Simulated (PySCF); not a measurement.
**C5H3F3: one change and its effect**

System: C5H3F3, SMILES FC1=CC(F)(F)C=C1.
Method of run 1: TDDFT HF/def2-SVPD, vertical, gas phase, core orbitals frozen in the response (PySCF 2.14.0).

The geometry comes from this level: PBE0-D3(BJ)/def2-SVP. Text and figures count atoms from 1; the logs count them from 0 in places.

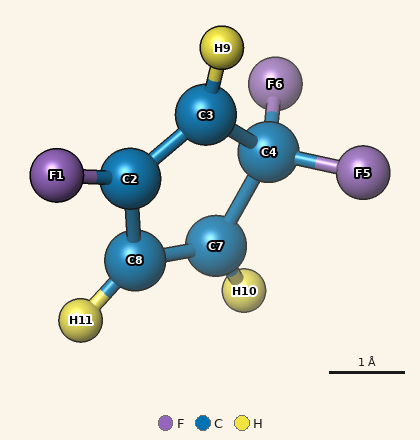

**Figure 1.** The structure as given in the input (ball-and-stick view, seen at a tilt; atoms are numbered from 1 in the order of the input).

## The input, run 1
```
{"job": {"kind": "uv", "xc": "HF", "basis": "def2-SVPD", "ip": true}, "charge": 0, "multiplicity": 1}
F      2.332301    -0.094061    -1.147563
C      1.155456    -0.077965    -0.559853
C      0.498681    -1.112357    -0.028699
C     -0.798977    -0.559140     0.507779
F     -0.926732    -0.763111     1.840727
F     -1.874086    -1.142950    -0.071704
C     -0.749763     0.928039     0.191669
C      0.400641     1.192573    -0.432254
H      0.788307    -2.159145     0.021481
H     -1.555260     1.609542     0.463691
H      0.764718     2.152053    -0.800284
```

The first line tells a small driver script what to run in PySCF; the rest is the geometry in Å.

Launched with:
```bash
OMP_NUM_THREADS=1 python <driver script> task.json out
```

Hardware: 1 CPU thread, shared host.

## Output (run 1)
```
final grid: 106968 points
cycle   1  E = -488.7974098634  dE =  2.018e+00  |g| = 8.926e-01  |ddm| = 5.027e+00
cycle   2  E = -488.9399670072  dE = -1.426e-01  |g| = 5.105e-01  |ddm| = 1.840e+00
cycle   3  E = -488.9862225557  dE = -4.626e-02  |g| = 8.571e-02  |ddm| = 8.815e-01
cycle   4  E = -488.9884493967  dE = -2.227e-03  |g| = 2.187e-02  |ddm| = 2.535e-01
cycle   5  E = -488.9886060813  dE = -1.567e-04  |g| = 5.748e-03  |ddm| = 6.204e-02
cycle   6  E = -488.9886192059  dE = -1.312e-05  |g| = 1.855e-03  |ddm| = 2.006e-02
cycle   7  E = -488.9886218747  dE = -2.669e-06  |g| = 9.500e-04  |ddm| = 7.138e-03
cycle   8  E = -488.9886223477  dE = -4.730e-07  |g| = 3.282e-04  |ddm| = 3.296e-03
cycle   9  E = -488.9886224782  dE = -1.305e-07  |g| = 1.349e-04  |ddm| = 1.757e-03
cycle  10  E = -488.9886225013  dE = -2.312e-08  |g| = 7.666e-05  |ddm| = 7.134e-04
cycle  11  E = -488.9886225058  dE = -4.555e-09  |g| = 2.219e-05  |ddm| = 3.590e-04
cycle  12  E = -488.9886225065  dE = -6.307e-10  |g| = 6.817e-06  |ddm| = 1.630e-04
converged SCF energy = -488.9886225065

Static polarisability (au): isotropic 53.186, principal 39.576 55.693 64.289

Singlet excitations
state   eV       nm        f      main configurations
  1   4.8052    258.0   0.05965   H->L 0.95
  2   7.5674    163.8   0.00002   H->L+1 0.84
  3   8.0420    154.2   0.03406   H->L+2 0.62, H->L+4 0.08
  4   8.1235    152.6   0.00004   H-2->L 0.86
  5   8.4762    146.3   0.01945   H->L+3 0.48, H->L+4 0.36
  6   8.6243    143.8   0.55478   H-1->L 0.88
  7   8.9113    139.1   0.00100   H->L+3 0.30, H->L+4 0.25, H->L+2 0.19
  8   9.0286    137.3   0.00044   H-3->L 0.61
  9   9.1446    135.6   0.12897   H->L+6 0.41, H->L+8 0.26, H->L+9 0.13
 10   9.2451    134.1   0.00162   H->L+5 0.66

Triplet excitations (Tamm-Dancoff, eV): 2.1966 4.2417 7.2962 7.6316
Vertical ionisation energy (delta-SCF) = 8.3841 eV
```

For run 2 the input was changed thus:
```diff
-"xc": "HF"
+"xc": "wB97X-D"
```

Predict how the results change.

The total energies belong to different methods, so their difference says nothing on which is more stable or more accurate. The HOMO goes from −9.67 to −9.14 eV. The LUMO goes from 1.73 to −0.24 eV. The dipole moment goes from 1.96 to 1.76 D. The lowest excitation goes from 4.81 to 4.41 eV. The strongest computed line goes from 8.62 to 8.52 eV (the strongest in each run, whichever transition that is). The method changes from HF to wB97X-D. The SCF takes 14 iterations against 12.

## Output (run 2)
```
coarse grid: 10552 points
cycle   1  E = -491.1190301082  dE =  1.597e+00  |g| = 8.172e-01  |ddm| = 5.413e+00
cycle   2  E = -491.1156976385  dE =  3.332e-03  |g| = 9.079e-01  |ddm| = 1.913e+00
cycle   3  E = -491.2473777636  dE = -1.317e-01  |g| = 7.248e-02  |ddm| = 1.018e+00
cycle   4  E = -491.2482894026  dE = -9.116e-04  |g| = 2.626e-02  |ddm| = 1.522e-01
cycle   5  E = -491.2484513184  dE = -1.619e-04  |g| = 8.690e-03  |ddm| = 6.852e-02
cycle   6  E = -491.2484669103  dE = -1.559e-05  |g| = 2.488e-03  |ddm| = 1.958e-02
cycle   7  E = -491.2484687809  dE = -1.871e-06  |g| = 8.464e-04  |ddm| = 5.681e-03
final grid: 106968 points
cycle   8  E = -491.3162286180  dE = -1.319e-04  |g| = 8.833e-03  |ddm| = 2.137e-01
cycle   9  E = -491.3162279727  dE =  6.453e-07  |g| = 1.005e-02  |ddm| = 2.912e-02
cycle  10  E = -491.3162429783  dE = -1.501e-05  |g| = 5.918e-04  |ddm| = 8.031e-03
cycle  11  E = -491.3162430730  dE = -9.465e-08  |g| = 3.732e-04  |ddm| = 3.030e-03
cycle  12  E = -491.3162431073  dE = -3.429e-08  |g| = 9.450e-05  |ddm| = 8.923e-04
cycle  13  E = -491.3162431099  dE = -2.676e-09  |g| = 3.590e-05  |ddm| = 2.634e-04
cycle  14  E = -491.3162431107  dE = -7.037e-10  |g| = 1.378e-05  |ddm| = 1.318e-04
converged SCF energy = -491.3162431107

Static polarisability (au): isotropic 55.970, principal 41.731 58.684 67.496

Singlet excitations
state   eV       nm        f      main configurations
  1   4.4057    281.4   0.03956   H->L 0.99
  2   6.3956    193.9   0.00010   H-1->L 0.96
  3   7.1293    173.9   0.05548   H-2->L 0.71, H->L+4 0.25
  4   7.3740    168.1   0.00060   H->L+1 0.78, H->L+2 0.13
  5   7.5857    163.4   0.00161   H-3->L 0.97
  6   7.7192    160.6   0.01457   H->L+2 0.66, H->L+1 0.16, H->L+5 0.10
  7   8.2553    150.2   0.02171   H->L+5 0.47, H->L+3 0.39
  8   8.4116    147.4   0.00909   H-4->L 0.52, H->L+5 0.20, H->L+3 0.09
  9   8.4293    147.1   0.00208   H->L+3 0.40, H-4->L 0.34, H->L+5 0.11
 10   8.5233    145.5   0.47833   H->L+4 0.69, H-2->L 0.22

Triplet excitations (Tamm-Dancoff, eV): 2.6822 4.9337 6.0774 7.0921
Vertical ionisation energy (delta-SCF) = 9.4532 eV
Vertical electron affinity (delta-SCF) = 0.0099 eV
```

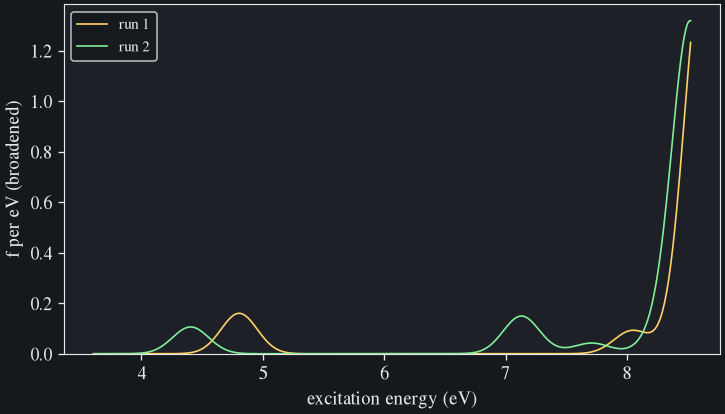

**Figure 2.** Absorption of the two runs from their computed states, each broadened by a Gaussian of 0.35 eV full width; the range ends where the shorter list of states ends.

## The two runs side by side

```csv
quantity,run 1,run 2
outcome,converged,converged
total energy (hartree),−488.988623,−491.316243
HOMO (eV),−9.67,−9.14
LUMO (eV),1.73,−0.24
dipole moment (D),1.96,1.76
lowest excitation (eV),4.81,4.41
SCF iterations,12,14
strongest computed line (eV),8.62,8.52
basis functions,193,193
wall time (shared host),36 s,2 min
```

Hardware for the timed run behind this: one thread of Arm Neoverse V1. The machine was shared with other jobs.
